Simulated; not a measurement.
**[C3H7]+ (SMILES C[CH+]C): BLYP/cc-pVDZ**

Aim: the energy change on altering one bond length of [C3H7]+ at BLYP/cc-pVDZ, from 2 runs. 

Program for the calculation: unnamed code.

## 1. Starting point

The species is [C3H7]+ (10 atoms), meant as a singlet with charge +1. SMILES: `C[CH+]C`. Geometry: relaxed at PBE0-D4/def2-TZVP.

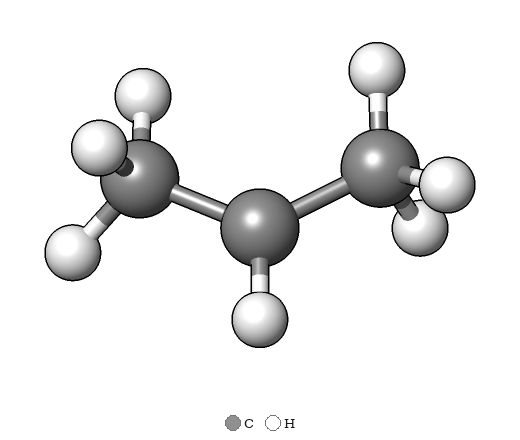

Viewed from a chosen angle; carbon grey, hydrogen white.

## 2. The energy at BLYP/cc-pVDZ

Contents of job.yaml:

```yaml
crystal:
  periodic: [false, false, false]
  atoms:
    - {symbol: C, position_ang: [-0.816200, 0.873400, -0.464500]}
    - {symbol: C, position_ang: [0.173500, -0.154700, -0.422500]}
    - {symbol: C, position_ang: [0.696200, -0.765000, 0.757600]}
    - {symbol: H, position_ang: [-1.706300, 0.291700, -0.812700]}
    - {symbol: H, position_ang: [-0.666300, 1.585500, -1.282300]}
    - {symbol: H, position_ang: [-1.064400, 1.329300, 0.491900]}
    - {symbol: H, position_ang: [0.566100, -0.506600, -1.379700]}
    - {symbol: H, position_ang: [0.930700, -1.826500, 0.627300]}
    - {symbol: H, position_ang: [0.174400, -0.528000, 1.682600]}
    - {symbol: H, position_ang: [1.712300, -0.299100, 0.802300]}
basis:
  gaussian:
    orbitals: cc-pVDZ
total_charge: 1
hamiltonian:
  xc: {name: BLYP}
accuracy: high
output: {orbitals: {seedname: orbitals}}
```

The run is started by

```bash
$ dft run job.yaml --threads 1 --pin off --max-ram 2610MiB --events-out events.jsonl --progress --plain --runs-dir runs
```

The log of the run:

```text
Warning: RAYON_NUM_THREADS=1 ignored (pool sized by the plan → 1); use --threads N
Functional definition: BLYP
  name "BLYP"
  parameter beta = 0.0042
  parameter a = 0.04918
  parameter b = 0.132
  parameter c = 0.2533
  parameter d = 0.349
  exchange = b88_x(beta = beta)
  correlation = lyp_c(a = a, b = b, c = c, d = d)
1896 factors; integrals over basis functions are off by at most 3.4e-9 eV
mean field evaluation 1: about -3199.2174 eV, gradient 7.8e1 eV
mean field evaluation 2: about -3187.4435 eV, gradient 9.8e1 eV
mean field evaluation 4: about -3214.3730 eV, gradient 8.0e0 eV
mean field evaluation 8: about -3214.5256 eV, gradient 2.3e-2 eV
mean field evaluation 16: about -3214.5256 eV, gradient 2.4e-6 eV
mean field -3214.52555938 eV, -118.1316354236 hartree, gradient 1.0e-8 eV, S^2 0.000000; 0 other end points of the search recorded, 0 dependent functions left out
reference -3214.52560747 eV, -118.1316371907 hartree; 12, 12 occupied and 65, 65 virtual orbitals, 1896 factors
Total energy: -3214.52560747 eV, -118.1316371907 hartree
```

Run time: 4.5 s. Hardware: 1 thread of Arm Neoverse V1, shared host; peak memory 0.2 GiB.

## 3. The distorted shape, same level

Contents of in.yaml:

```yaml
basis:
  gaussian: {orbitals: cc-pVDZ}
crystal:
  periodic: [false, false, false]
  atoms:
    - symbol: C
      position_ang: [-0.886542, 1.191814, -0.425414]
    - symbol: C
      position_ang: [0.103158, 0.163714, -0.383414]
    - symbol: C
      position_ang: [0.625858, -0.446586, 0.796686]
    - symbol: H
      position_ang: [-1.776642, 0.610114, -0.773614]
    - symbol: H
      position_ang: [-0.736642, 1.903914, -1.243214]
    - symbol: H
      position_ang: [-1.134742, 1.647714, 0.530986]
    - symbol: H
      position_ang: [0.495758, -0.188186, -1.340614]
    - symbol: H
      position_ang: [0.930700, -1.826500, 0.627300]
    - symbol: H
      position_ang: [0.104058, -0.209586, 1.721686]
    - symbol: H
      position_ang: [1.641958, 0.019314, 0.841386]
total_charge: 1
hamiltonian: {xc: {name: BLYP}}
accuracy: high
output: {orbitals: {seedname: orbitals}}
```

The run is started by

```bash
$ dft run in.yaml --threads 1 --pin off --max-ram 2610MiB --events-out events.jsonl --progress --plain --runs-dir runs
```

The log of the run, cut to the lines that bear on the results:

```text
Warning: RAYON_NUM_THREADS=1 ignored (pool sized by the plan → 1); use --threads N
[... 9 set-up lines as earlier in the session ...]
1900 factors; integrals over basis functions are off by at most 3.4e-9 eV
mean field evaluation 1: about -3196.9619 eV, gradient 7.9e1 eV
mean field evaluation 2: about -3177.5752 eV, gradient 1.1e2 eV
mean field evaluation 4: about -3213.3968 eV, gradient 1.1e1 eV
mean field evaluation 8: about -3213.6736 eV, gradient 1.8e-1 eV
mean field evaluation 16: about -3213.6737 eV, gradient 1.2e-6 eV
mean field -3213.67370072 eV, -118.1003301950 hartree, gradient 3.3e-8 eV, S^2 0.000000; 0 other end points of the search recorded, 0 dependent functions left out
reference -3213.67375001 eV, -118.1003320064 hartree; 12, 12 occupied and 65, 65 virtual orbitals, 1900 factors
Total energy: -3213.67375001 eV, -118.1003320064 hartree
```

It took 4.5 s on 1 thread of Arm Neoverse V1, shared host; peak memory 0.2 GiB.

## 4. Outcome

At BLYP/cc-pVDZ:

```
                                                         quantity          value
                                        first shape: total energy  -118.13164 Eh
                                         first shape: HOMO energy      -15.09 eV
                                         first shape: LUMO energy      -10.07 eV
                                       first shape: HOMO–LUMO gap        5.02 eV
                                    distorted shape: total energy  -118.10033 Eh
                                     distorted shape: HOMO energy      -14.44 eV
                                     distorted shape: LUMO energy      -10.01 eV
                                   distorted shape: HOMO–LUMO gap        4.43 eV
energy change with the C3–H8 bond stretched from 1.095 to 1.423 Å       0.852 eV
```

What this shows: With the C3–H8 bond stretched from 1.095 to 1.423 Å the energy rises by 0.85 eV (19.6 kcal/mol). The first shape isn't relaxed at this level, so the change isn't measured from a minimum.
